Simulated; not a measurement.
C$_{2}$H$_{6}$AlClO

```xyz
11

C    -1.1843   -1.4423    0.7666
C    -0.2247   -0.3653    0.4742
Cl    2.0535    1.9604    0.6805
O    -0.0641    0.0827   -0.6516
Al    1.1504    1.5000   -1.2280
H    -0.6466   -2.2742    1.2338
H    -1.7070   -1.7747   -0.1277
H    -1.8944   -1.0834    1.5195
H     0.3721    0.0555    1.2969
H     0.1143    2.5887   -1.7310
H     2.0963    0.6955   -2.2127
```

Geometry: PBE0-D4/def2-TZVP.

All numbers below come from RKS PBE0-D4/def2-TZVPP.

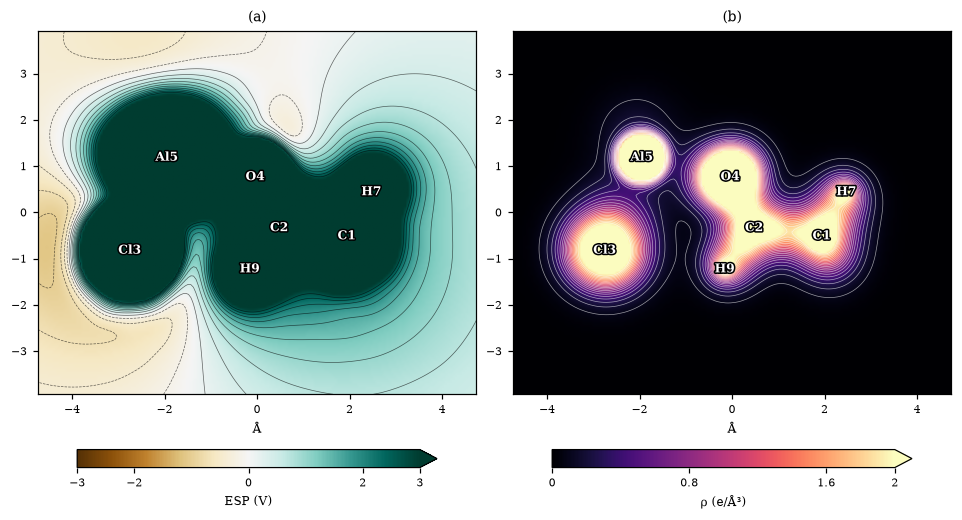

Figure 1. (a) molecular electrostatic potential; (b) total electron density on the plane of atoms Cl3, Al5 and O4.

Question: What do the fields say about this system?

Answer: The plane passes through C, Cl, O, Al and H nuclei. C–O (1.22 Å): ρ at the midpoint is about 3.3 e/Å³. C–C (1.47 Å): ρ is about 1.9 e/Å³ halfway. Al–O (1.95 Å): ρ is about 0.48 e/Å³ halfway. Al–Cl (2.16 Å): ρ at the midpoint is about 0.66 e/Å³. C–H (1.09 Å): ρ is about 2 e/Å³ halfway. In this plane, outside the dense part of the molecule, the potential is most negative (−1.1 V) near Cl3.

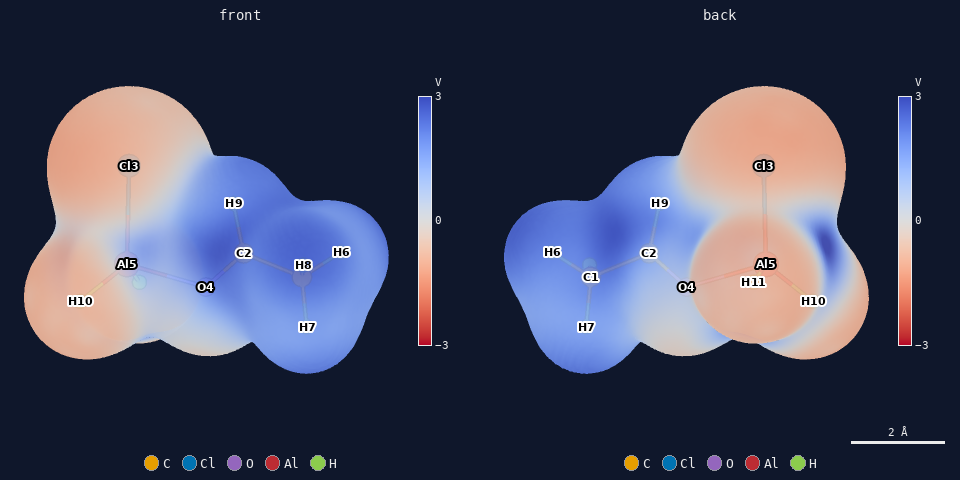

Figure 2. The molecular electrostatic potential painted on the density surface at 0.004 e/bohr³, seen from the front and from behind; red is negative and blue positive.

Question: Where is the surface potential most negative and most positive?

Answer: The most negative region (about −1.2 V, or −28 kcal/mol for a unit charge) lies over Cl3, the most positive (about +2.8 V, or +65 kcal/mol for a unit charge) over C2 and Al5.

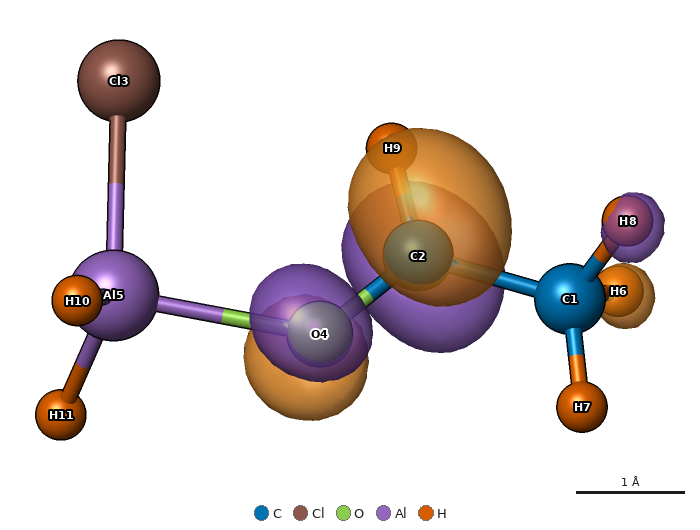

Figure 3. One frontier orbital at ±0.2 Å⁻³ᐟ² (orange and purple are the two phases), seen at a tilt.

Question: Which orbital is it: HOMO or LUMO?

Answer: The LUMO, at −2.62 eV. It lies mainly on C2 (about 50 %), O4 (about 25 %) and C1 (about 10 %); π-antibonding (π*) across C2–O4.

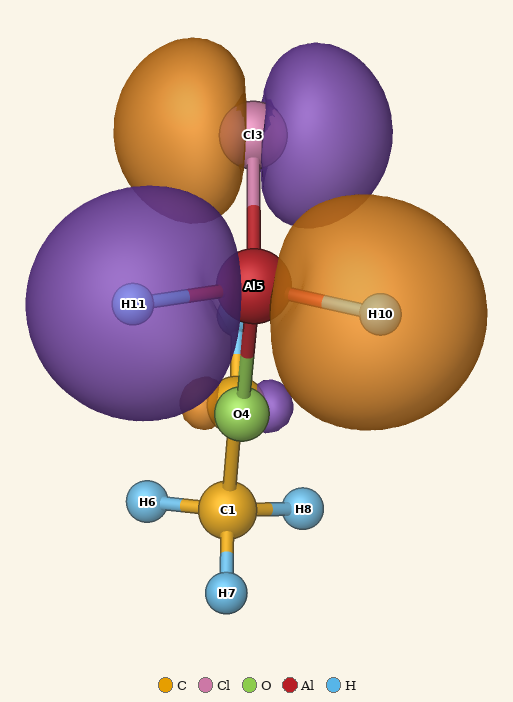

Figure 4. One frontier orbital at ±0.08 Å⁻³ᐟ² (orange and purple are the two phases), seen at an oblique angle.

Question: Which orbital is it: HOMO or LUMO?

Answer: The HOMO, at −7.47 eV. It lies mainly on Al5 (about 25 %), H10 (about 25 %), H11 (about 25 %) and Cl3 (about 25 %).

Cost: the PBE0-D4/def2-TZVPP single point behind this (11 atoms in its input) took 3.4 s of wall time on 4 threads of Arm Neoverse V2. The command was `dft run in.yaml --threads 4 --pin off --events-out ev --progress --plain --max-ram 10444MiB`. The host was shared with other jobs. The program was a development build.
